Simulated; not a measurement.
# Relaxation around Co on the C site in C

Co on the C site in C, a crystal with space group Fd3̄m: charge state −1, in a supercell of 128 atoms whose total spin moment was set to 2 μB. The atoms were relaxed with PBEsol.

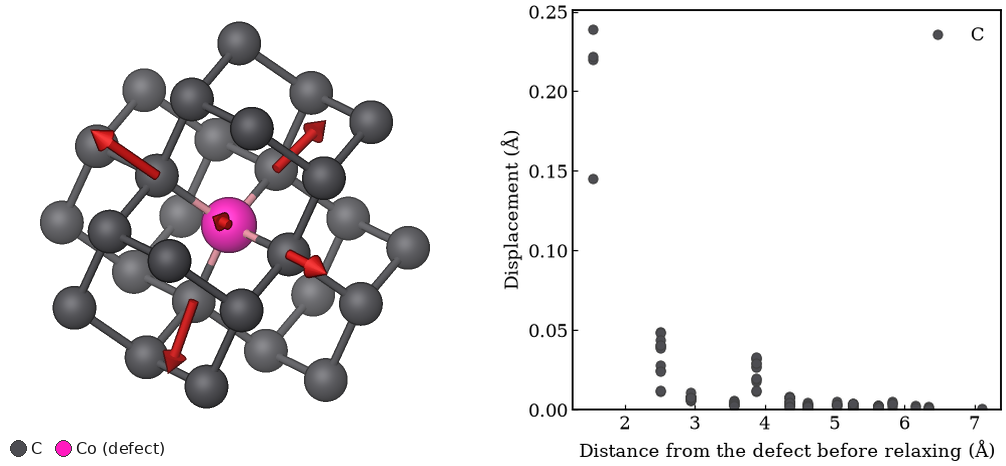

Left: the surroundings of the defect before relaxing, with arrows 6 times as long as the displacements. Right: how far each other atom moves.

The nearest neighbours of the Co atom are four C. Their distance from it grows from 1.54 to 1.75 Å on average. The largest displacement of another atom is 0.24 Å; beyond 5.0 Å, half the shortest distance between a defect and its periodic image, no atom moves by more than 0.01 Å.

Run time: 5.6 min on 4 threads of Arm Neoverse V1, shared host (relaxation of atoms, PBEsol, spin-polarised, CoC127, 128 atoms, charge -1, k-mesh 1×1×1, cutoff 420 eV).
